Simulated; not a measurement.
# 1T-SbTeI, 1 layers: electron bands

1T-SbTeI, 1 layers, with a = 4.190 Å in the plane. The bands below were taken from an LDA calculation by the program (a plane-wave cutoff of 420 eV and 12 × 12 × 1 k-points). Zero is the top of the valence band.

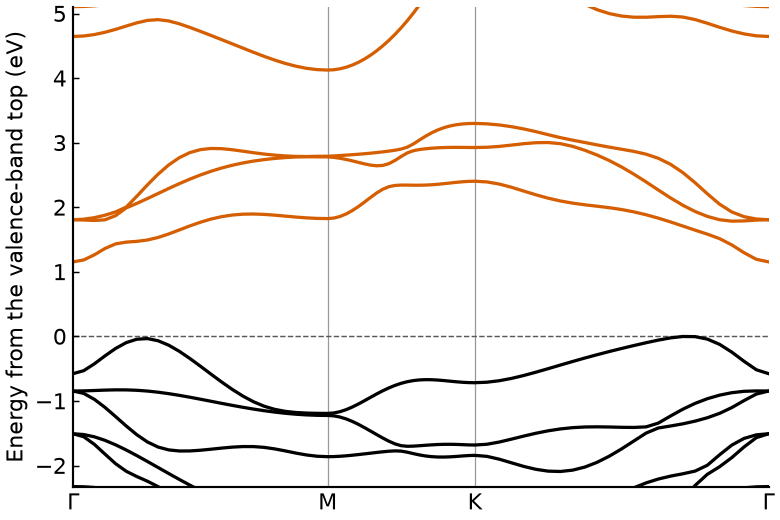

On the lines shown, the highest filled state is between Γ and K (about 29 % of the way from Γ), the lowest empty one at Γ. The gap between them is 1.16 eV and indirect; the smallest vertical gap is 1.52 eV, between Γ and M (about 25 % of the way from Γ). LDA as a rule gives too small a gap, so the measured one is probably larger. Spin–orbit coupling is left out.

Run time: 25 s on 2 threads of Intel Xeon Platinum 8488C (Sapphire Rapids), shared host (SCF, bands and DOS, LDA, SbTeI, 3 atoms, k-mesh 12×12×1, cutoff 420 eV).
